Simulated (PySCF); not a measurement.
**Core-level calculation of C6H3F**

C6H3F, computed with delta-SCF UKS SCAN, pcX-1 on the ionised atom, pcseg-1 elsewhere, spin-free X2C (PySCF 2.14.0).

Figures and captions count atoms from 1; the log counts them from 0 in places.

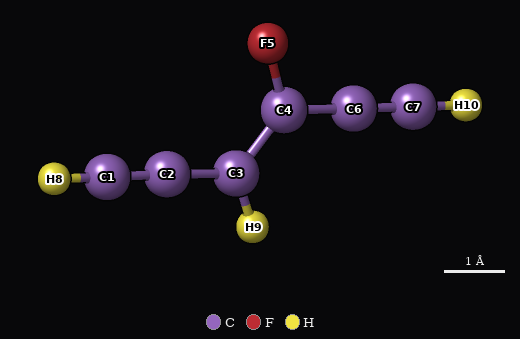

**Figure 1.** The input geometry (ball-and-stick view, seen at a tilt; atoms are numbered from 1 in the order of the input).

## The input
```
{"job": {"kind": "xps", "basis": "pcX-1"}, "charge": 0, "multiplicity": 1}
C      3.045602     0.364267    -0.065502
C      1.861369     0.267759    -0.316339
C      0.492871     0.163119    -0.652182
C     -0.477166    -0.153746     0.231530
F     -0.181568    -0.386640     1.505197
C     -1.856132    -0.263230    -0.093690
C     -3.034935    -0.359406    -0.362309
H      4.091419     0.444827     0.166964
H      0.187889     0.346711    -1.685926
H     -4.079352    -0.444589    -0.602288
```

The first line tells a small driver script what to run in PySCF; the rest is the geometry in Å.

Run as:
```bash
OMP_NUM_THREADS=1 python <driver script> task.json out
```

## Output
```
ground state, core basis on atom 0 (C), 123 functions
  cycle   1  E = -329.99894344  |g| = 5.72e-01
  cycle   2  E = -329.89881342  |g| = 8.55e-01
  cycle   3  E = -330.05309409  |g| = 2.66e-01
  cycle   4  E = -330.07286723  |g| = 1.02e-01
  cycle   5  E = -330.07509542  |g| = 4.10e-02
  cycle   6  E = -330.07545669  |g| = 2.00e-02
  cycle   7  E = -330.07557050  |g| = 3.81e-03
  cycle   8  E = -330.07557193  |g| = 1.92e-03
  cycle   9  E = -330.07557186  |g| = 7.21e-04
  cycle  10  E = -330.07557381  |g| = 4.19e-04
  E(ground) = -330.08269524 Eh
hole in C 1s of atom 0
[... 183 cycles left out ...]
  cycle   9  E = -319.39025761  |g| = 9.82e-03
  cycle  10  E = -319.39045758  |g| = 6.69e-03
  cycle  11  E = -319.39063021  |g| = 5.93e-03
  cycle  12  E = -319.39071210  |g| = 4.29e-03
  cycle  13  E = -319.39077667  |g| = 3.11e-03
  cycle  14  E = -319.39080830  |g| = 2.55e-03
  cycle  15  E = -319.39082861  |g| = 1.29e-03
  cycle  16  E = -319.39084193  |g| = 8.84e-04
  cycle  17  E = -319.39084371  |g| = 5.50e-04
  cycle  18  E = -319.39084476  |g| = 3.43e-04
  E(ion) = -319.39777007 Eh   <S^2> = 0.9059   hole on atom = 1.000   binding energy = 290.756 eV
```

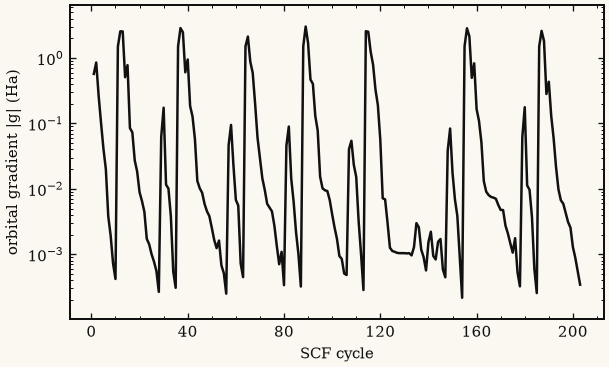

**Figure 2.** Convergence of the self-consistent field: orbital gradient |g| against the SCF cycle. All cycles printed in the log are drawn one after another.

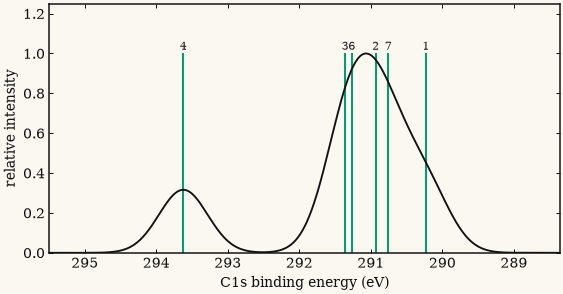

**Figure 3.** C1s binding energies by ΔSCF of the atoms computed, labelled by atom number, with a Gaussian envelope of 0.8 eV full width. They run from 290.23 eV (atom 1) to 293.62 eV (atom 4).

## Results in brief

- outcome: converged
- hardware: 1 CPU thread, shared host
- wall time: 39 s
- peak memory: 0.53 GiB

## Notes

The core-hole state is spin-contaminated.

Hardware: one thread of Arm Neoverse V1. The machine was shared with other jobs.
